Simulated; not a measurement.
# NaNF6 (built on the sites of a database entry of NaSbF6): a soft mode frozen in, part 2 of 3

Wanted: the energy along a soft mode of NaNF6 (built on the sites of a database entry of NaSbF6) and the structure at the end.

DFT PBEsol, scalar-relativistic, plane waves, PAW.

So far, highest frequency on the path or at a solved wavevector (cm⁻¹): step 2 (the dispersion) 784. Also lowest frequency on the path (cm⁻¹): step 2 -69.9.

The structure was built from a prototype and need not be the compound's stable phase.

### 6. Relaxing from the distorted cell

Starting from the lowest point found, all atoms and the cell are let go, so that strain and other modes of the same symmetry can join in.

input.yaml

```yaml
crystal:
  lattice:
    - [0.0, 3.8883187031, 3.8883187031]
    - [3.8883187031, 0.0, 3.8883187031]
    - [3.8883187031, 3.8883187031, 0.0]
  atoms:
    - { symbol: Na, position: [0.5, 0.5, 0.5] }
    - { symbol: "N", position: [0.0, 0.0, 0.0] }
    - { symbol: F, position: [0.8001369953, 0.2580563235, 0.1416696859] }
    - { symbol: F, position: [0.1707663453, 0.8292336547, 0.2289596641] }
    - { symbol: F, position: [0.1998630047, 0.7419436765, 0.8583303141] }
    - { symbol: F, position: [0.8292336547, 0.1707663453, 0.7710403359] }
    - { symbol: F, position: [0.2289596641, 0.1707663453, 0.7710403359] }
    - { symbol: F, position: [0.7710403359, 0.8292336547, 0.2289596641] }
kpoints:
  mp_grid: { grid: [6, 6, 6] }
hamiltonian:
  xc: pbesol
scf:
  occupations: { method: fixed }
output:
  forces: true
  stress: true
  eigenvalues: true
  write_density: true
  write_potential: true
  elf: true
  volumetric_format: npy
relax:
  adjacent_minimum: "off"
  f_tol: 0.002
  max_steps: 120
  cell: { stress_tol: 0.03 }
```

Started as:

```console
> dft run input.yaml --threads 8 --pin off --max-ram 14336MiB --backend cpu --events-out ev --progress --plain --runs-dir out
```

Numbers of over 12 decimals in the logs are rounded to 6 here.

Log:

```text
[...]
Crystal: 8 atoms, lattice volume = 117.575 Å³
Basis set: ecut = 420 eV, 2277 PW (Γ), exchange–correlation on 80×80×80 points (8 copies of the dense FFT grid, shifted against one another)
Bands: 36, of which v1, the nominal top of the filled ones, is band 28 counted from 1 (27 counted from 0)
Symmetry: 4 space group operations
[...]
k-points: 68 of 216
[...]
SCF iter   1: F=—  HF=-6645.628543 eV  |F-HF|=—  |Δ(HF+E_count)|=         —  Δρ=9.06e-3  dr2=3.94e-2  ethr=1.77e-3  ⟨swp⟩=4.0  Hψ=8947  notcnv=0  defer=273
[...]
SCF iter   8: F=-6645.618183 eV  HF=-6645.618183 eV  |F-HF|=7.19e-8  |Δ(HF+E_count)|=   1.08e-6  Δρ=6.62e-6  dr2=7.19e-8  ethr=1.79e-10  ⟨swp⟩=12.7  Hψ=17774  notcnv=0
SCF 1 converged in 8 iterations: F = -6645.618183 eV  dr2 = 7.19e-8
[...]
relax step   1: F+E_penalty+E_count = -6645.61818286 eV  Δ(F+E_penalty+E_count) = +0.000e0 eV  max|allowed force component| = 5.292e-1 eV/Å  Δτ_max = 0.0000 Å  P = -2.177 GPa  Ω = 117.575 Å³  (8 SCF iters, dr2 threshold 1.00e-7 eV, accepted)
Crystal: 8 atoms, lattice volume = 115.971 Å³
Basis set: ecut = 420 eV, 2237 PW (Γ), exchange–correlation on 80×80×80 points (8 copies of the dense FFT grid, shifted against one another)
[...]
iter 1 solved again at ethr=4.48e-5 eV; its pass at ethr=3.10e-3 eV (dr2=2.51e-2 eV) is discarded
[...]
SCF iter   8: F=-6645.667547 eV  HF=-6645.667547 eV  |F-HF|=3.24e-8  |Δ(HF+E_count)|=   2.31e-7  Δρ=1.06e-5  dr2=9.58e-8  ethr=1.43e-9  ⟨swp⟩=7.0  Hψ=15391  notcnv=0
SCF 2 converged in 8 iterations: F = -6645.667547 eV  dr2 = 9.58e-8
relax step   2: F+E_penalty+E_count = -6645.66754742 eV  Δ(F+E_penalty+E_count) = -4.936e-2 eV  max|allowed force component| = 3.142e-1 eV/Å  Δτ_max = 0.0333 Å  P = -1.162 GPa  Ω = 115.971 Å³  energy of the carried Pulay correction = +7.928e-3 eV  (8 SCF iters, dr2 threshold 8.00e-7 eV, accepted)
Crystal: 8 atoms, lattice volume = 112.841 Å³
Basis set: ecut = 420 eV, 2195 PW (Γ), exchange–correlation on 80×80×80 points (8 copies of the dense FFT grid, shifted against one another)
[...]
SCF iter   8: F=-6645.730696 eV  HF=-6645.730696 eV  |F-HF|=1.04e-7  |Δ(HF+E_count)|=   4.73e-7  Δρ=7.77e-6  dr2=9.11e-8  ethr=1.43e-9  ⟨swp⟩=13.6  Hψ=18017  notcnv=0
SCF 3 converged in 8 iterations: F = -6645.730696 eV  dr2 = 9.11e-8
relax step   3: F+E_penalty+E_count = -6645.73069649 eV  Δ(F+E_penalty+E_count) = -6.315e-2 eV  max|allowed force component| = 9.449e-2 eV/Å  Δτ_max = 0.0980 Å  P = +0.271 GPa  Ω = 112.841 Å³  energy of the carried Pulay correction = +2.371e-2 eV  (8 SCF iters, dr2 threshold 8.00e-7 eV, accepted)
[... from here on, the SCF cycles and remarks between the steps are left out ...]
relax step   4: F+E_penalty+E_count = -6645.82359822 eV  Δ(F+E_penalty+E_count) = -9.290e-2 eV  max|allowed force component| = 1.293e-1 eV/Å  Δτ_max = 0.1986 Å  P = -0.196 GPa  Ω = 108.718 Å³  energy of the carried Pulay correction = +4.517e-2 eV  (8 SCF iters, dr2 threshold 7.89e-7 eV, accepted)
relax step   5: F+E_penalty+E_count = -6645.85934403 eV  Δ(F+E_penalty+E_count) = -3.575e-2 eV  max|allowed force component| = 7.441e-2 eV/Å  Δτ_max = 0.0894 Å  P = -0.061 GPa  Ω = 107.298 Å³  energy of the carried Pulay correction = +5.274e-2 eV  (8 SCF iters, dr2 threshold 8.00e-7 eV, accepted)
relax step   6: F+E_penalty+E_count = -6645.87882022 eV  Δ(F+E_penalty+E_count) = -1.948e-2 eV  max|allowed force component| = 4.301e-2 eV/Å  Δτ_max = 0.0784 Å  P = +0.009 GPa  Ω = 106.546 Å³  energy of the carried Pulay correction = +5.679e-2 eV  (7 SCF iters, dr2 threshold 5.34e-7 eV, accepted)
relax step   7: F+E_penalty+E_count = -6645.89399519 eV  Δ(F+E_penalty+E_count) = -1.517e-2 eV  max|allowed force component| = 3.083e-1 eV/Å  Δτ_max = 0.1903 Å  P = -1.470 GPa  Ω = 103.286 Å³  energy of the carried Pulay correction = +7.467e-2 eV  (9 SCF iters, dr2 threshold 1.57e-7 eV, rejected (line search))
relax step   8: F+E_penalty+E_count = -6645.90190754 eV  Δ(F+E_penalty+E_count) = -2.309e-2 eV  max|allowed force component| = 3.197e-2 eV/Å  Δτ_max = 0.0951 Å  P = -0.030 GPa  Ω = 104.996 Å³  energy of the carried Pulay correction = +6.522e-2 eV  (11 SCF iters, accepted)
relax step   9: F+E_penalty+E_count = -6645.92243948 eV  Δ(F+E_penalty+E_count) = -2.053e-2 eV  max|allowed force component| = 6.298e-2 eV/Å  Δτ_max = 0.0979 Å  P = -0.224 GPa  Ω = 103.068 Å³  energy of the carried Pulay correction = +7.588e-2 eV  (8 SCF iters, dr2 threshold 8.54e-8 eV, accepted)
relax step  10: F+E_penalty+E_count = -6645.93401689 eV  Δ(F+E_penalty+E_count) = -1.158e-2 eV  max|allowed force component| = 1.350e-2 eV/Å  Δτ_max = 0.0614 Å  P = -0.019 GPa  Ω = 102.054 Å³  energy of the carried Pulay correction = +8.156e-2 eV  (7 SCF iters, dr2 threshold 7.13e-7 eV, accepted)
relax step  11: F+E_penalty+E_count = -6645.95381516 eV  Δ(F+E_penalty+E_count) = -1.980e-2 eV  max|allowed force component| = 2.145e-1 eV/Å  Δτ_max = 0.1955 Å  P = -0.900 GPa  Ω = 98.207 Å³  energy of the carried Pulay correction = +1.036e-1 eV  (9 SCF iters, dr2 threshold 2.47e-8 eV, rejected (line search))
relax step  12: F+E_penalty+E_count = -6645.95087815 eV  Δ(F+E_penalty+E_count) = -1.686e-2 eV  max|allowed force component| = 3.282e-2 eV/Å  Δτ_max = 0.0785 Å  P = +0.098 GPa  Ω = 99.951 Å³  energy of the carried Pulay correction = +9.351e-2 eV  (11 SCF iters, accepted)
relax step  13: F+E_penalty+E_count = -6645.95936253 eV  Δ(F+E_penalty+E_count) = -8.484e-3 eV  max|allowed force component| = 1.086e-1 eV/Å  Δτ_max = 0.0939 Å  P = -0.255 GPa  Ω = 98.370 Å³  energy of the carried Pulay correction = +1.027e-1 eV  (8 SCF iters, dr2 threshold 1.64e-7 eV, rejected (line search))
relax step  14: F+E_penalty+E_count = -6645.95671292 eV  Δ(F+E_penalty+E_count) = -5.835e-3 eV  max|allowed force component| = 9.508e-3 eV/Å  Δτ_max = 0.0454 Å  P = -0.047 GPa  Ω = 99.330 Å³  energy of the carried Pulay correction = +9.708e-2 eV  (11 SCF iters, accepted)
relax step  15: F+E_penalty+E_count = -6645.96324815 eV  Δ(F+E_penalty+E_count) = -6.535e-3 eV  max|allowed force component| = 1.992e-2 eV/Å  Δτ_max = 0.0386 Å  P = -0.045 GPa  Ω = 98.333 Å³  energy of the carried Pulay correction = +1.029e-1 eV  (9 SCF iters, dr2 threshold 5.04e-8 eV, accepted)
[...]
relax step  56: F+E_penalty+E_count = -6645.96058255 eV  Δ(F+E_penalty+E_count) = -9.454e-4 eV  max|allowed force component| = 1.209e-3 eV/Å  Δτ_max = 0.0014 Å  P = +0.000 GPa  Ω = 97.029 Å³  energy of the carried Pulay correction = -1.618e-3 eV  (9 SCF iters, accepted)
relax step  57: F+E_penalty+E_count = -6645.96250986 eV  Δ(F+E_penalty+E_count) = -1.927e-3 eV  max|allowed force component| = 1.597e-3 eV/Å  Δτ_max = 0.0000 Å  P = +0.037 GPa  Ω = 97.029 Å³  stress off target by 8.63e-2 GPa  SCF on the basis re-selected at this cell (its energy is not comparable with the rows above)  (7 SCF iters)
relax step  58: F+E_penalty+E_count = -6645.96094363 eV  Δ(F+E_penalty+E_count) = +1.566e-3 eV  max|allowed force component| = 3.471e-3 eV/Å  Δτ_max = 0.0097 Å  P = +0.011 GPa  Ω = 97.325 Å³  energy of the carried Pulay correction = -1.814e-3 eV  (8 SCF iters, dr2 threshold 1.86e-8 eV, accepted)
relax step  59: F+E_penalty+E_count = -6645.96076483 eV  Δ(F+E_penalty+E_count) = +1.788e-4 eV  max|allowed force component| = 8.761e-4 eV/Å  Δτ_max = 0.0024 Å  P = -0.006 GPa  Ω = 97.359 Å³  energy of the carried Pulay correction = -2.001e-3 eV  (8 SCF iters, dr2 threshold 7.53e-10 eV, accepted)
relax step  60: F+E_penalty+E_count = -6645.96294725 eV  Δ(F+E_penalty+E_count) = -2.182e-3 eV  max|allowed force component| = 1.122e-3 eV/Å  Δτ_max = 0.0000 Å  P = +0.037 GPa  Ω = 97.359 Å³  stress off target by 7.78e-2 GPa  SCF on the basis re-selected at this cell (its energy is not comparable with the rows above)  (6 SCF iters)
relax step  61: F+E_penalty+E_count = -6645.96129403 eV  Δ(F+E_penalty+E_count) = +1.653e-3 eV  max|allowed force component| = 1.810e-3 eV/Å  Δτ_max = 0.0068 Å  P = -0.006 GPa  Ω = 97.664 Å³  energy of the carried Pulay correction = -1.830e-3 eV  (7 SCF iters, dr2 threshold 1.51e-8 eV, accepted)
relax step  62: F+E_penalty+E_count = -6645.96325464 eV  Δ(F+E_penalty+E_count) = -1.961e-3 eV  max|allowed force component| = 1.805e-3 eV/Å  Δτ_max = 0.0000 Å  P = +0.033 GPa  Ω = 97.664 Å³  stress off target by 5.60e-2 GPa  SCF on the basis re-selected at this cell (its energy is not comparable with the rows above)  (6 SCF iters)
relax step  63: F+E_penalty+E_count = -6645.96175180 eV  Δ(F+E_penalty+E_count) = +1.503e-3 eV  max|allowed force component| = 8.438e-4 eV/Å  Δτ_max = 0.0070 Å  P = +0.015 GPa  Ω = 97.937 Å³  energy of the carried Pulay correction = -1.644e-3 eV  (8 SCF iters, dr2 threshold 7.85e-9 eV, accepted)
relax step  64: F+E_penalty+E_count = -6645.96341520 eV  Δ(F+E_penalty+E_count) = -1.663e-3 eV  max|allowed force component| = 7.169e-4 eV/Å  Δτ_max = 0.0000 Å  P = +0.032 GPa  Ω = 97.937 Å³  stress off target by 6.64e-2 GPa  SCF on the basis re-selected at this cell (its energy is not comparable with the rows above)  (7 SCF iters)
relax step  65: F+E_penalty+E_count = -6645.96179466 eV  Δ(F+E_penalty+E_count) = +1.621e-3 eV  max|allowed force component| = 6.240e-4 eV/Å  Δτ_max = 0.0071 Å  P = +0.010 GPa  Ω = 98.222 Å³  energy of the carried Pulay correction = -1.722e-3 eV  (8 SCF iters, dr2 threshold 1.10e-8 eV, accepted)
relax step  66: F+E_penalty+E_count = -6645.96363506 eV  Δ(F+E_penalty+E_count) = -1.840e-3 eV  max|allowed force component| = 9.348e-4 eV/Å  Δτ_max = 0.0000 Å  P = +0.019 GPa  Ω = 98.222 Å³  stress off target by 4.35e-2 GPa  SCF on the basis re-selected at this cell (its energy is not comparable with the rows above)  (7 SCF iters)
relax step  67: F+E_penalty+E_count = -6645.96219317 eV  Δ(F+E_penalty+E_count) = +1.442e-3 eV  max|allowed force component| = 1.478e-3 eV/Å  Δτ_max = 0.0057 Å  P = +0.003 GPa  Ω = 98.475 Å³  energy of the carried Pulay correction = -1.502e-3 eV  (8 SCF iters, dr2 threshold 4.74e-9 eV, accepted)
relax step  68: F+E_penalty+E_count = -6645.96378792 eV  Δ(F+E_penalty+E_count) = -1.595e-3 eV  max|allowed force component| = 1.387e-3 eV/Å  Δτ_max = 0.0000 Å  P = +0.011 GPa  Ω = 98.475 Å³  stress off target by 4.52e-2 GPa  SCF on the basis re-selected at this cell (its energy is not comparable with the rows above)  (7 SCF iters)
relax step  69: F+E_penalty+E_count = -6645.96285982 eV  Δ(F+E_penalty+E_count) = +9.281e-4 eV  max|allowed force component| = 3.210e-3 eV/Å  Δτ_max = 0.0036 Å  P = +0.003 GPa  Ω = 98.636 Å³  energy of the carried Pulay correction = -9.599e-4 eV  (7 SCF iters, dr2 threshold 5.12e-9 eV, accepted)
relax step  70: F+E_penalty+E_count = -6645.96265661 eV  Δ(F+E_penalty+E_count) = +2.032e-4 eV  max|allowed force component| = 2.302e-3 eV/Å  Δτ_max = 0.0007 Å  P = -0.001 GPa  Ω = 98.672 Å³  energy of the carried Pulay correction = -1.164e-3 eV  (7 SCF iters, dr2 threshold 2.47e-9 eV, accepted)
relax step  71: F+E_penalty+E_count = -6645.96264777 eV  Δ(F+E_penalty+E_count) = +8.839e-6 eV  max|allowed force component| = 6.042e-4 eV/Å  Δτ_max = 0.0011 Å  P = -0.005 GPa  Ω = 98.674 Å³  energy of the carried Pulay correction = -1.174e-3 eV  (7 SCF iters, dr2 threshold 3.31e-10 eV, accepted)
[...]
SCF iter   6: F=-6645.963631 eV  HF=-6645.963631 eV  |F-HF|=0.00e0  |Δ(HF+E_count)|=  2.11e-10  Δρ=1.06e-7  dr2=8.26e-12  ethr=1.00e-12  ⟨swp⟩=11.3  Hψ=12963  notcnv=0
SCF 72 converged in 6 iterations: F = -6645.963631 eV  dr2 = 8.26e-12
relax step  72: F+E_penalty+E_count = -6645.96363104 eV  Δ(F+E_penalty+E_count) = -9.833e-4 eV  max|allowed force component| = 7.207e-4 eV/Å  Δτ_max = 0.0000 Å  P = +0.000 GPa  Ω = 98.674 Å³  stress off target by 2.08e-2 GPa  SCF on the basis re-selected at this cell (its energy is not comparable with the rows above)  (6 SCF iters)
[...]
SCF converged after 6 iterations
Free energy (F): -6645.963631 eV
[...]
Internal energy: -6645.963631 eV  (E = F + TS)
E sigma→0 (E₀):  -6645.963631 eV
Fermi energy:    -0.560143 eV
[...]
--- Forces (eV/Å), atoms counted from 1 ---
  atom   1  Na     0.00000000     0.00000000     0.00000000
  atom   2  N      0.00000000    -0.00000000     0.00000000
  atom   3  F      0.00049624     0.00019878    -0.00019878
  atom   4  F      0.00072071    -0.00032071     0.00002966
  atom   5  F     -0.00049624    -0.00019878     0.00019878
  atom   6  F     -0.00072071     0.00032071    -0.00002966
  atom   7  F     -0.00072071     0.00002966    -0.00032071
  atom   8  F      0.00072071    -0.00002966     0.00032071
  max |Σ_I F_I| component: 1.08e-19 eV/Å
--- Stress (GPa, compression-positive) ---
       -0.020585      -0.001783       0.001783
       -0.001783       0.010434      -0.006862
        0.001783      -0.006862       0.010434
  P = ⅓ Tr σ = 0.0001 GPa (0.001 kbar)
--- Band table (eV; the first three rows and the last of 68) ---
  k-point 0: bands = [... 24 lower, -1.3138, -0.8779, -0.8239, -0.5601, 1.4520, 5.1387, 5.3810, 5.7127, ... 4 higher]
  k-point 1: bands = [... 24 lower, -1.3201, -0.9082, -0.8268, -0.5837, 1.6227, 5.0563, 5.2243, 5.7172, ... 4 higher]
  k-point 2: bands = [... 24 lower, -1.3176, -0.9813, -0.8191, -0.6092, 1.9373, 4.8873, 4.8941, 5.7257, ... 4 higher]
  k-point 67: bands = [... 24 lower, -1.6325, -0.9071, -0.7602, -0.6961, 1.9747, 4.8890, 5.1471, 5.8017, ... 4 higher]
--- Relaxed structure (57 steps of the walk, 51 accepted, 15 SCFs on fresh bases) ---
  F+E_penalty+E_count = -6645.96363104 eV   max|allowed force component| = 7.207e-4 eV/Å   (the final SCF, on the basis selected at the relaxed cell)
  cell:  # Å, volume = 98.6737 Å³
    - [0.0, 4.105498, 4.105498]
    - [2.760373, 0.332016, 3.773482]
    - [3.322183, 4.335292, -0.229794]
  atoms:
    - { symbol: Na, position: [0.500000, 0.500000, 0.5] }
    - { symbol: N, position: [1.0079475851146176e-18, 0, 1.788469780374112e-19] }
    - { symbol: F, position: [0.806010, 0.417625, -0.029645] }
    - { symbol: F, position: [0.068088, 1.005359, 0.241484] }
    - { symbol: F, position: [0.193990, 0.582375, 1.029645] }
    - { symbol: F, position: [0.931912, -0.00535898, 0.758516] }
    - { symbol: F, position: [0.314931, -0.00535898, 0.758516] }
    - { symbol: F, position: [0.685069, 1.005359, 0.241484] }
```

Wall time 2.5 min (8 threads of Arm Neoverse V2, shared host); peak memory 0.68 GiB; 19 min of CPU time.

Step by step (22 of 72):

```csv
step,energy less that of the first step (eV),largest force component (eV/Å),pressure (GPa),volume (Å³)
1,0.0000,0.5292,-2.18,117.58
4,-0.2054,0.1293,-0.20,108.72
8,-0.2837,0.0320,-0.03,105.00
11,-0.3356,0.2145,-0.90,98.21
15,-0.3451,0.0199,-0.05,98.33
18,-0.3452,0.0032,0.01,98.35
21,-0.3457,0.0031,0.00,98.29
25,-0.3386,0.0393,0.63,94.56
28,-0.3410,0.0064,0.05,95.50
31,-0.3401,0.0010,0.00,95.73
35,-0.3362,0.0025,-0.01,95.08
38,-0.3362,0.0049,0.05,94.91
42,-0.3361,0.0015,0.00,95.42
45,-0.3374,0.0016,0.00,95.86
48,-0.3388,0.0023,0.00,96.31
52,-0.3401,0.0015,0.00,96.77
55,-0.3402,0.0902,-0.33,97.08
58,-0.3428,0.0035,0.01,97.33
62*,-0.3451,0.0018,0.03,97.66
65,-0.3436,0.0006,0.01,98.22
69,-0.3447,0.0032,0.00,98.64
72*,-0.3454,0.0007,0.00,98.67
```

Relaxation steps marked * repeat the geometry before them on a plane-wave basis chosen anew for their cell, so energy and pressure can jump there. Other such steps can lie between the rows shown. Relaxation steps 7, 11, 13, 25, 27, 55 were tried and not accepted.

The run keeps the 4 symmetry operations that it works with, so distortions that break them were not tested.

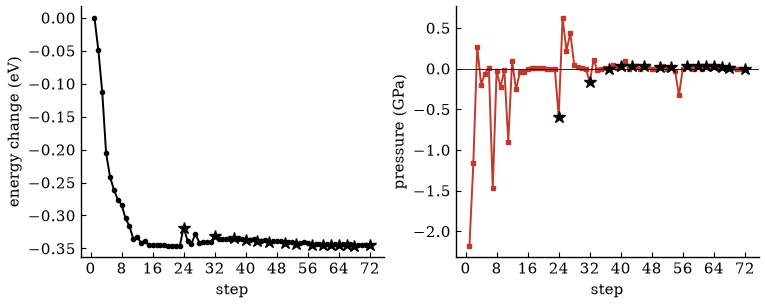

Energy and pressure along the relaxation. Stars mark steps on a basis chosen anew.

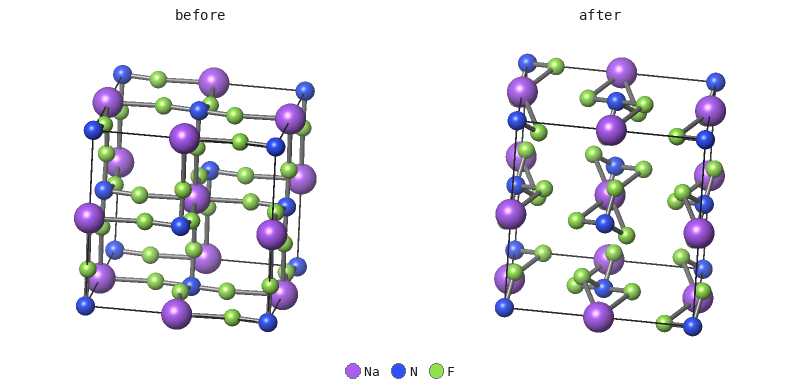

The structure before and after the relaxation, drawn at the same scale.

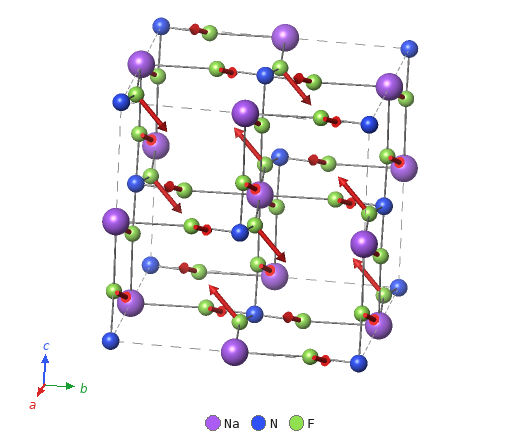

Displacements in the relaxation, exaggerated, measured against the changing cell; the longest in the cell stands for 0.95 Å. Some periodic images of atoms are drawn too.

```csv
cell as run,before,after,change
a (Å),5.499,5.806,+5.6 %
b (Å),5.499,4.687,-14.8 %
c (Å),5.499,5.467,-0.6 %
α (°),60.00,67.65,+12.8 %
β (°),60.00,57.92,-3.5 %
γ (°),60.00,51.73,-13.8 %
volume (Å³/atom),14.70,12.33,-16.1 %
```

The atoms that moved most (Å, as changes of fractional coordinates times the final cell):

```csv
atom,dx,dy,dz,length
F3,-0.129,-0.666,0.666,0.950
F5,0.129,0.666,-0.666,0.950
F7,-0.528,0.240,-0.309,0.657
F4,0.528,-0.309,0.240,0.657
F6,-0.528,0.309,-0.240,0.657
F8,0.528,-0.240,0.309,0.657
```

The relaxed structure:

```cif
data_structure
_symmetry_space_group_name_H-M 'P 1'
_symmetry_Int_Tables_number 1
_cell_length_a 5.8061
_cell_length_b 4.6871
_cell_length_c 5.4667
_cell_angle_alpha 67.652
_cell_angle_beta 57.924
_cell_angle_gamma 51.730
_cell_volume 98.67
loop_
_atom_site_label
_atom_site_type_symbol
_atom_site_fract_x
_atom_site_fract_y
_atom_site_fract_z
_atom_site_occupancy
Na1 Na 0.50000 0.50000 0.50000 1
N2 N 0.00000 0.00000 0.00000 1
F3 F 0.80601 0.41763 0.97036 1
F4 F 0.06809 0.00536 0.24148 1
F5 F 0.19399 0.58237 0.02964 1
F6 F 0.93191 0.99464 0.75852 1
F7 F 0.31493 0.99464 0.75852 1
F8 F 0.68507 0.00536 0.24148 1
```

This step gave:

```
pressure          : 9.40e-5 GPa
gap on the k-mesh : 2.012 eV
volume per atom   : 12.33 Å³
```

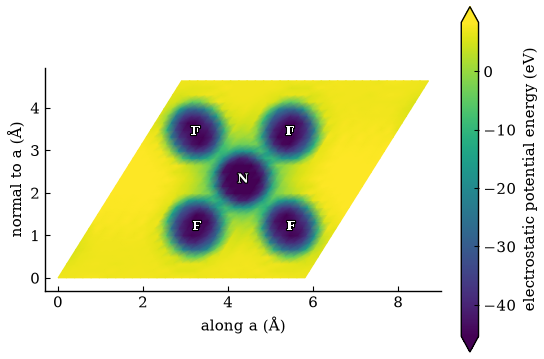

Electrostatic potential energy in the ac plane of the cell as run, not the conventional one, at fractional y = 0.005, with atoms of N and F within 0.2 Å of it. With pseudopotentials it is smooth inside the atoms' cores, unlike the true potential. The map starts off the cell's origin, so that atoms lie inside it.

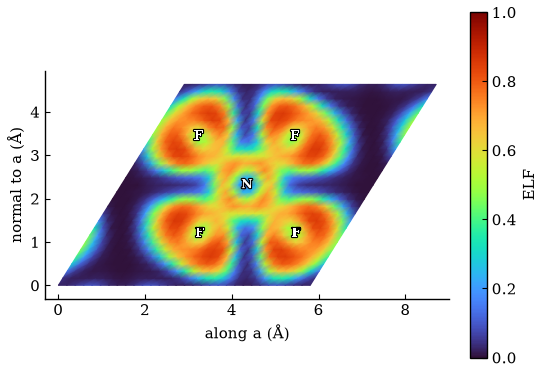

ELF in the ac plane of the cell as run, not the conventional one, at fractional y = 0.005, with atoms of N and F within 0.2 Å of it. It is the smooth field of the valence electrons, not physical close to the nuclei. The map starts off the cell's origin, so that atoms lie inside it.

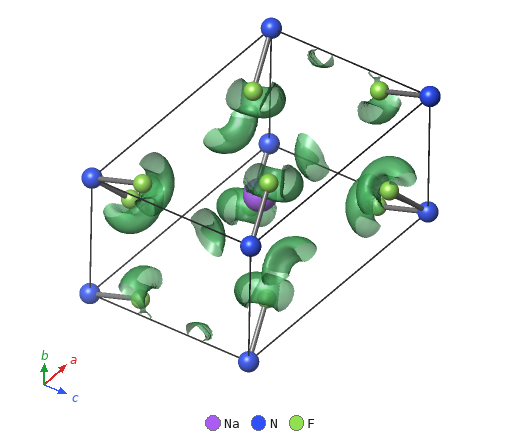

Surface of ELF = 0.79. Drawn on the cell as run, not the conventional one.

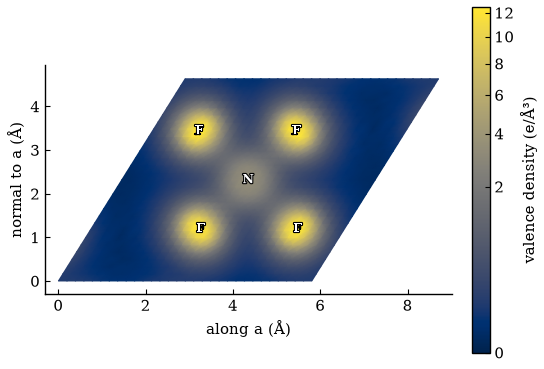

Valence density in the ac plane of the cell as run, not the conventional one, at fractional y = 0.005, with atoms of N and F within 0.2 Å of it. It is the smooth field of the valence electrons, not physical close to the nuclei. The map starts off the cell's origin, so that atoms lie inside it. The colour scale is stretched toward low values.

The distorted start has space group C2/m; the relaxation ends in C2/m.

(Continued in part 3 of 3.)

[Logs are printed without paths, hosts, clocks, repeated set-up lines and the standing remarks that a program may print on its own settings, such as how far it seeks lower states.]

[Hosts, paths, dates, database ids (printed as entryN), source tags and the programs' standing remarks are cut or masked in the printed files.]
